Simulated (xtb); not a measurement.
## Frequency calculation, with input and output: B2H4S

- system: B2H4S
- method: GFN0-xTB (xtb 6.7.1)

The geometry was optimised with GFN0-xTB.

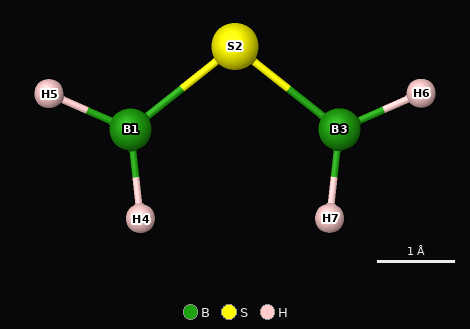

Figure 1. The structure as given in the input (ball-and-stick view, seen on its broad side; atoms are numbered from 1 in the order of the input). Bond lengths as drawn: B–H 1.18 Å and B–S 1.76 Å.

**Key numbers**

```tsv
quantity	value
outcome	converged
electrons treated	16
total energy	−8.158658 hartree
dispersion energy	−0.001202 hartree
basis functions	26
HOMO	−11.72 eV
LUMO	−7.19 eV
zero-point energy	0.039979 hartree
dipole moment	1.50 D
wavenumbers, lowest and highest	223 and 2434 cm⁻¹
hardware	1 thread of Intel Xeon @ 2.50GHz (Skylake/Cascade Lake), 160 GiB of memory available, shared host
peak memory	0.074 GiB
```

**Input file (mol.xyz)**
```
7

B     -1.28119800    -0.09193600    -0.50851500
S     -0.43477800     0.52524200     0.90266600
B      1.24739900     0.13268400     0.57871600
H     -0.71210400    -0.62389900    -1.38934800
H     -2.45008900     0.03901800    -0.55738000
H      2.05421900     0.43932000     1.37925200
H      1.57656200    -0.42043900    -0.40537200
```

**File input.inp**
```
$chrg 0
$spin 0
$thermo
   temp=50.0,100.0,200.0,300.0,400.0,500.0
$end
```

Launched with:
```bash
xtb mol.xyz --hess -I input.inp --gfn0 | tee xtb.out
```

**Log**
```
* xtb version 6.7.1
   ID    Z sym.   atoms
    1    5 B      1, 3
    2   16 S      2
    3    1 H      4-7

           -------------------------------------------------
          |                Calculation Setup                |
           -------------------------------------------------

          program call               : xtb mol.xyz --hess -I input.inp --gfn0
          coordinate file            : mol.xyz
          omp threads                :                     1

########################################################################
[WARNING] Please study the warnings concerning your input carefully
-1- prog_main_parseArguments: The use of '--gfn0' is discouraged, please use '--gfn 0' next time
########################################################################

           -------------------------------------------------
          |                 G F N 0 - x T B                 |
           -------------------------------------------------

      * Hamiltonian:
        H0-scaling (s, p, d)           2.000000    2.486800    2.270000
        zeta-weighting                 1.000000
      * Dispersion:
        s8                             2.850000
        a1                             0.800000
        a2                             4.600000
        s9                             0.000000
      * Repulsion:
        kExp                           1.500000
        rExp                           1.000000
      * Coulomb:
        alpha                          0.000000
        third order                    atomic
        anisotropic                    false
      * Polar bond correction:
        rad-shift                      0.053700
        strength                      -0.012900
        en-exp                         3.484700
        en-scale                       0.509700

          ...................................................
          :                      SETUP                      :
          :.................................................:
          :  # basis functions                  26          :
          :  # atomic orbitals                  25          :
          :  # shells                           15          :
          :  # electrons                        16          :
          :  electronic temp.          300.0000000     K    :
          :  accuracy                    1.0000000          :
          :  -> integral cutoff          0.2500000E+02      :
          :  -> integral neglect         0.1000000E-07      :
          ...................................................
  Checking positiv definite overlap ...  done.

         #    Occupation            Energy/Eh            Energy/eV
      -------------------------------------------------------------
         1        2.0000           -0.7440012             -20.2453
         2        2.0000           -0.5368872             -14.6094
         3        2.0000           -0.5367651             -14.6061
         4        2.0000           -0.4980240             -13.5519
         5        2.0000           -0.4861633             -13.2292
         6        2.0000           -0.4520152             -12.3000
         7        2.0000           -0.4347499             -11.8301
         8        2.0000           -0.4307957             -11.7225 (HOMO)
         9                         -0.2641503              -7.1879 (LUMO)
        10                         -0.2206129              -6.0032
        11                         -0.1487694              -4.0482
        12                         -0.1119159              -3.0454
        13                         -0.1008399              -2.7440
       ...                                ...                  ...
        25                          0.5819534              15.8358
      -------------------------------------------------------------
                  HL-Gap            0.1666455 Eh            4.5347 eV
             Fermi-level            0.0000000 Eh            0.0000 eV

 EHT (total)                   0 d,  0 h,  0 min,  0.002 sec
 EHT setup                      ...        0 min,  0.000 sec (  3.161%)
 Coordination number            ...        0 min,  0.000 sec (  1.926%)
 EEQ model density              ...        0 min,  0.000 sec (  1.932%)
 D4 Dispersion                  ...        0 min,  0.000 sec (  5.943%)
 Integral evaluation            ...        0 min,  0.000 sec ( 28.390%)
 Cholesky factorization         ...        0 min,  0.000 sec (  1.332%)
 Zeroth order Hamiltonian       ...        0 min,  0.000 sec ( 11.603%)
 Gradient calculation           ...        0 min,  0.001 sec ( 38.946%)

         :::::::::::::::::::::::::::::::::::::::::::::::::::::
         ::                     SUMMARY                     ::
         :::::::::::::::::::::::::::::::::::::::::::::::::::::
         :: total energy              -8.158657783189 Eh    ::
         :: gradient norm              0.000030939538 Eh/a0 ::
         :: HOMO-LUMO gap              4.534653756962 eV    ::
         ::.................................................::
         :: H0 energy                 -8.238803187045 Eh    ::
         :: repulsion energy           0.088783537752 Eh    ::
         :: electrostat energy        -0.007436226926 Eh    ::
         :: -> Gsolv                   0.000000000000 Eh    ::
         ::    -> Gsasa                0.000000000000 Eh    ::
         ::    -> Gshift               0.000000000000 Eh    ::
         :: dispersion energy         -0.001201906969 Eh    ::
         :: short-range corr.          0.000000000000 Eh    ::
         :: add. restraining           0.000000000000 Eh    ::
         :: total charge               0.000000000000 e     ::
         :::::::::::::::::::::::::::::::::::::::::::::::::::::

           -------------------------------------------------
          |                Numerical Hessian                |
           -------------------------------------------------
step length          :   0.00500
SCC accuracy         :   0.30000
Hessian scale factor :   1.00000
frozen atoms in %    :   0.00000    0
RMS gradient         :   0.00003
estimated CPU  time      0.00 min

writing file <hessian>.

 projected vibrational frequencies (cm⁻¹)
eigval :       -0.00    -0.00    -0.00     0.00     0.00     0.00
eigval :      222.98   258.64   265.39   744.51   749.41   758.28
eigval :      772.87   791.70   849.82  1218.57  1230.71  2410.41
eigval :     2413.15  2428.41  2433.96
           -------------------------------------------------
          |                Property Printout                |
           -------------------------------------------------

    * Orbital Energies and Occupations

         #    Occupation            Energy/Eh            Energy/eV
      -------------------------------------------------------------
         1        2.0000           -0.7440012             -20.2453
         2        2.0000           -0.5368872             -14.6094
         3        2.0000           -0.5367651             -14.6061
         4        2.0000           -0.4980240             -13.5519
         5        2.0000           -0.4861633             -13.2292
         6        2.0000           -0.4520152             -12.3000
         7        2.0000           -0.4347499             -11.8301
         8        2.0000           -0.4307957             -11.7225 (HOMO)
         9                         -0.2641503              -7.1879 (LUMO)
        10                         -0.2206129              -6.0032
        11                         -0.1487694              -4.0482
        12                         -0.1119159              -3.0454
        13                         -0.1008399              -2.7440
        14                         -0.0991014              -2.6967
        15                         -0.0772941              -2.1033
        16                         -0.0746321              -2.0308
        17                         -0.0141129              -0.3840
        18                          0.0148200               0.4033
Molecule has the following symmetry elements: (C2) 2*(sigma)
It seems to be the C2v point group
        19                          0.0331663               0.9025
       ...                                ...                  ...
        25                          0.5819534              15.8358
      -------------------------------------------------------------
                  HL-Gap            0.1666455 Eh            4.5347 eV
             Fermi-level            0.0000000 Eh            0.0000 eV

     #   Z          covCN         q      C6AA      α(0)
     1   5 B        2.775    -0.138    40.943    10.434
     2  16 S        1.802    -0.012   138.988    19.878
     3   5 B        2.775    -0.138    40.943    10.434
     4   1 H        0.937     0.071     2.074     2.251
     5   1 H        0.936     0.073     2.054     2.241
     6   1 H        0.936     0.073     2.054     2.241
     7   1 H        0.937     0.071     2.074     2.251

 Mol. C6AA /au·bohr⁶  :        919.662400
 Mol. C8AA /au·bohr⁸  :      33579.080868
 Mol. α(0) /au        :         49.729434

Wiberg/Mayer (AO) data.
largest (>0.10) Wiberg bond orders for each atom

 ---------------------------------------------------------------------------
     #   Z sym  total        # sym  WBO       # sym  WBO       # sym  WBO
 ---------------------------------------------------------------------------
     1   5 B    2.866 --     2 S    1.053     4 H    0.881     5 H    0.879
     2  16 S    2.103 --     3 B    1.053     1 B    1.053
     3   5 B    2.866 --     2 S    1.053     7 H    0.881     6 H    0.879
     4   1 H    0.881 --     1 B    0.881
     5   1 H    0.882 --     1 B    0.879
     6   1 H    0.882 --     3 B    0.879
     7   1 H    0.881 --     3 B    0.881
 ---------------------------------------------------------------------------

Topologies differ in total number of bonds
Writing topology from bond orders to xtbtopo.mol

 dipole moment from electron density (au)
     X       Y       Z
   0.2266  -0.2740  -0.4704  total (Debye):    1.499

           -------------------------------------------------
          |               Frequency Printout                |
           -------------------------------------------------
 projected vibrational frequencies (cm⁻¹)
eigval :       -0.00    -0.00    -0.00     0.00     0.00     0.00
eigval :      222.98   258.64   265.39   744.51   749.41   758.28
eigval :      772.87   791.70   849.82  1218.57  1230.71  2410.41
eigval :     2413.15  2428.41  2433.96
 reduced masses (amu)
   1: 15.81   2: 11.19   3: 23.20   4: 17.79   5: 21.63   6: 10.81   7:  3.06   8: 11.79
   9:  1.12  10:  3.79  11: 11.10  12:  3.55  13:  9.84  14: 10.22  15:  7.46  16:  1.96
  17:  2.04  18:  2.09  19:  2.07  20:  1.32  21:  1.32
 IR intensities (km·mol⁻¹)
   1:  0.12   2:  0.04   3:  0.01   4:  0.13   5:  0.13   6:  0.26   7:  0.23   8:  0.34
   9:  0.00  10: 22.64  11:  0.84  12:  0.00  13:  0.24  14:  0.49  15:  1.04  16:  1.09
  17:  2.28  18:  0.04  19:  0.23  20:  0.82  21:  0.20
 Raman intensities (Ä⁴*amu⁻¹)
   1:  0.00   2:  0.00   3:  0.00   4:  0.00   5:  0.00   6:  0.00   7:  0.00   8:  0.00
   9:  0.00  10:  0.00  11:  0.00  12:  0.00  13:  0.00  14:  0.00  15:  0.00  16:  0.00
  17:  0.00  18:  0.00  19:  0.00  20:  0.00  21:  0.00
 output can be read by thermo (or use thermo option).
 writing <g98.out> molden fake output.
 recommended (thermochemical) frequency scaling factor: 1.0
           -------------------------------------------------
          |             Thermodynamic Functions             |
           -------------------------------------------------

c2v symmetry found (for desy threshold:  0.10E+00) used in thermo

          ...................................................
          :                      SETUP                      :
          :.................................................:
          :  # frequencies                          15      :
          :  # imaginary freq.                       0      :
          :  linear?                             false      :
          :  only rotor calc.                    false      :
          :  symmetry                              c2v      :
          :  rotational number                       2      :
          :  scaling factor                  1.0000000      :
          :  rotor cutoff                   50.0000000 cm⁻¹ :
          :  imag. cutoff                  -20.0000000 cm⁻¹ :
          :.................................................:

    mode    ω/cm⁻¹     T·S(HO)/kcal·mol⁻¹    T·S(FR)/kcal·mol⁻¹   T·S(vib)
   ------------------------------------------------------------------------
       1    222.98    -1.45135 ( 99.75%)    -1.28522 (  0.25%)    -1.45093
       2    258.64    -1.30970 ( 99.86%)    -1.21162 (  0.14%)    -1.30956
       3    265.39    -1.28530 ( 99.87%)    -1.19885 (  0.13%)    -1.28519
   ------------------------------------------------------------------------

   temp. (K)  partition function   enthalpy   heat capacity  entropy
                                   cal/mol     cal/K/mol   cal/K/mol   J/K/mol
  50.00  VIB   1.00                    1.843      0.259      0.043
         ROT   813.                  149.044      2.981     16.298
         INT   816.                  150.888      3.240     16.341
         TR   0.291E+26              248.407      4.968     29.196
         TOT                         399.2955     8.2085    45.5368   190.5261

   temp. (K)  partition function   enthalpy   heat capacity  entropy
                                   cal/mol     cal/K/mol   cal/K/mol   J/K/mol
 100.00  VIB   1.09                   62.446      2.286      0.803
         ROT  0.230E+04              298.089      2.981     18.364
         INT  0.251E+04              360.535      5.267     19.167
         TR   0.824E+26              496.815      4.968     32.638
         TOT                         857.3504    10.2353    51.8045   216.7500

   temp. (K)  partition function   enthalpy   heat capacity  entropy
                                   cal/mol     cal/K/mol   cal/K/mol   J/K/mol
 200.00  VIB   1.78                  480.543      6.048      3.552
         ROT  0.651E+04              596.178      2.981     20.430
         INT  0.116E+05             1076.721      9.029     23.983
         TR   0.233E+27              993.630      4.968     36.080
         TOT                        2070.3506    13.9975    60.0625   251.3013

   temp. (K)  partition function   enthalpy   heat capacity  entropy
                                   cal/mol     cal/K/mol   cal/K/mol   J/K/mol
 300.00  VIB   3.47                 1279.732      9.881      6.739
         ROT  0.120E+05              894.267      2.981     21.639
         INT  0.415E+05             2173.999     12.862     28.378
         TR   0.428E+27             1490.445      4.968     38.093
         TOT                        3664.4437    17.8299    66.4709   278.1140

   temp. (K)  partition function   enthalpy   heat capacity  entropy
                                   cal/mol     cal/K/mol   cal/K/mol   J/K/mol
 400.00  VIB   7.30                 2435.360     13.092     10.040
         ROT  0.184E+05             1192.356      2.981     22.496
         INT  0.134E+06             3627.716     16.073     32.536
         TR   0.659E+27             1987.260      4.968     39.522
         TOT                        5614.9762    21.0409    72.0581   301.4910

   temp. (K)  partition function   enthalpy   heat capacity  entropy
                                   cal/mol     cal/K/mol   cal/K/mol   J/K/mol
 500.00  VIB   15.9                 3875.305     15.598     13.242
         ROT  0.257E+05             1490.445      2.981     23.162
         INT  0.408E+06             5365.750     18.579     36.403
         TR   0.921E+27             2484.075      4.968     40.630
         TOT                        7849.8255    23.5475    77.0330   322.3062

       T/K    H(0)-H(T)+PV         H(T)/Eh          T*S/Eh         G(T)/Eh
   ------------------------------------------------------------------------
     50.00    0.636318E-03    0.406155E-01    0.362838E-02    0.369871E-01
    100.00    0.136627E-02    0.413454E-01    0.825557E-02    0.330899E-01
    200.00    0.329931E-02    0.432785E-01    0.191431E-01    0.241353E-01
    300.00    0.583966E-02    0.458188E-01    0.317784E-01    0.140404E-01
    400.00    0.894803E-02    0.489272E-01    0.459327E-01    0.299444E-02
    500.00    0.125095E-01    0.524886E-01    0.613800E-01   -0.889133E-02 (used)
   ------------------------------------------------------------------------

         :::::::::::::::::::::::::::::::::::::::::::::::::::::
         ::                  THERMODYNAMIC                  ::
         :::::::::::::::::::::::::::::::::::::::::::::::::::::
         :: total free energy          -8.167549111419 Eh   ::
         ::.................................................::
         :: total energy               -8.158657783189 Eh   ::
         :: zero point energy           0.039979155996 Eh   ::
         :: G(RRHO) w/o ZPVE           -0.048870484226 Eh   ::
         :: G(RRHO) contrib.           -0.008891328230 Eh   ::
         :::::::::::::::::::::::::::::::::::::::::::::::::::::

           -------------------------------------------------
          | TOTAL ENERGY               -8.158657783189 Eh   |
          | TOTAL ENTHALPY             -8.106169134015 Eh   |
          | TOTAL FREE ENERGY          -8.167549111419 Eh   |
          | GRADIENT NORM               0.000030939538 Eh/α |
          | HOMO-LUMO GAP               4.534653756962 eV   |
           -------------------------------------------------

------------------------------------------------------------------------
------------------------------------------------------------------------
 total:
 *  cpu-time:     0 d,  0 h,  0 min,  0.075 sec
 * ratio c/w:     1.000 speedup
 SCF:
 *  cpu-time:     0 d,  0 h,  0 min,  0.002 sec
 * ratio c/w:     1.000 speedup
 analytical hessian:
 *  cpu-time:     0 d,  0 h,  0 min,  0.062 sec
 * ratio c/w:     1.000 speedup
```

**File vibspectrum**
```
$vibrational spectrum
#  mode     symmetry     wave number   IR intensity    selection rules
#                         cm**(-1)      (km*mol⁻¹)        IR
     1                      -0.00         0.00000          -
     2                      -0.00         0.00000          -
     3                      -0.00         0.00000          -
     4                       0.00         0.00000          -
     5                       0.00         0.00000          -
     6                       0.00         0.00000          -
     7        a            222.98         0.22777         YES
     8        a            258.64         0.34371         YES
     9        a            265.39         0.00000         NO
    10        a            744.51        22.64184         YES
    11        a            749.41         0.84399         YES
    12        a            758.28         0.00000         NO
    13        a            772.87         0.23961         YES
    14        a            791.70         0.48516         YES
    15        a            849.82         1.04049         YES
    16        a           1218.57         1.09284         YES
    17        a           1230.71         2.27761         YES
    18        a           2410.41         0.03944         YES
    19        a           2413.15         0.23267         YES
    20        a           2428.41         0.81608         YES
    21        a           2433.96         0.19779         YES
$end
```

**Standard error**
```
normal termination of xtb
```

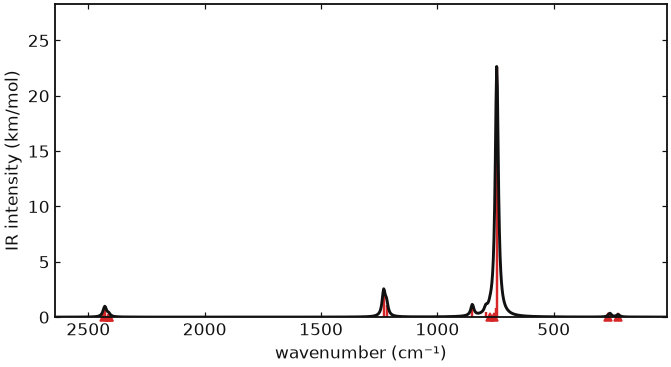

Figure 2. Harmonic infrared spectrum, unscaled: sticks (degenerate modes added up, dark ones marked on the axis) with a Lorentzian envelope of 16 cm⁻¹ full width, scaled to the tallest stick. 15 modes from 223 to 2434 cm⁻¹, none imaginary. The strongest line is at 745 cm⁻¹ (23 km/mol). All modes, in cm⁻¹ (km/mol): 223 (0.2), 259 (0.3), 265 (0.0), 745 (23), 749 (0.8), 758 (0.0), 773 (0.2), 792 (0.5), 850 (1.0), 1219 (1.1), 1231 (2.3), 2410 (0.0), 2413 (0.2), 2428 (0.8), 2434 (0.2).
